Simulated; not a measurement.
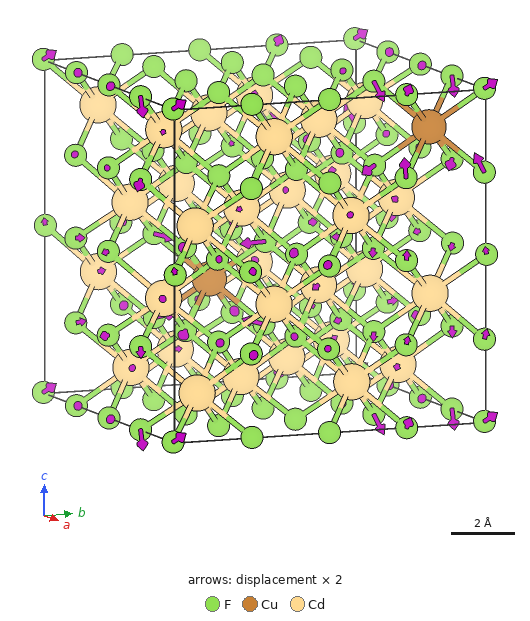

This is a relaxation of a defect cell of composition F64Cu2Cd30. The starting structure is drawn; purple arrows show the displacements, 2 times their true length.

A ball-and-stick model of the cell of the calculation (origin shifted), seen slightly off an axis.

Theory: DFT, PBEsol, PAW, plane waves. Set-up: plane-wave cutoff 420 eV; k-point mesh 1 × 1 × 1; mesh shifted by (0.25, 0.25, 0.25); no spin polarisation; atoms relaxed in a fixed cell; force threshold 0.03 eV/Å; at most 80 steps.

Atoms of which element are displaced furthest, and by how much?

Fluorine: up to 0.47 Å, against 0.15 Å for cadmium.

What did the optimiser do to the structure, and how much energy did it gain?

Over 12 geometry steps the energy falls by 1.511 eV per cell of the calculation. The largest force component goes from 0.54 to 0.016 eV/Å. The largest move is that of an F atom, 0.47 Å along [−3 −3 −1]. By element the largest moves are F 0.47 Å, Cd 0.15 Å, Cu 0.04 Å. The cell doesn't change. Among the contacts that change: Cu–F 2.351 → 1.938 Å, Cu–F 2.333 → 1.934 Å, Cu–F 2.284 → 2.657 Å, Cu–F 2.338 → 1.983 Å. Among the angles between lasting bonds that change: Cu–F–Cd 108.0° → 120.3°, Cu–F–Cd 109.0° → 120.4°, Cu–F–Cd 109.3° → 120.6°. The run may lie on a higher electronic state than the lowest, so the end point isn't shown to be the ground-state structure. Cost: 2.3 min on 1 × NVIDIA GB300 Max-Q with 8 threads of Arm Neoverse-V2, peak memory 2.8 GiB.
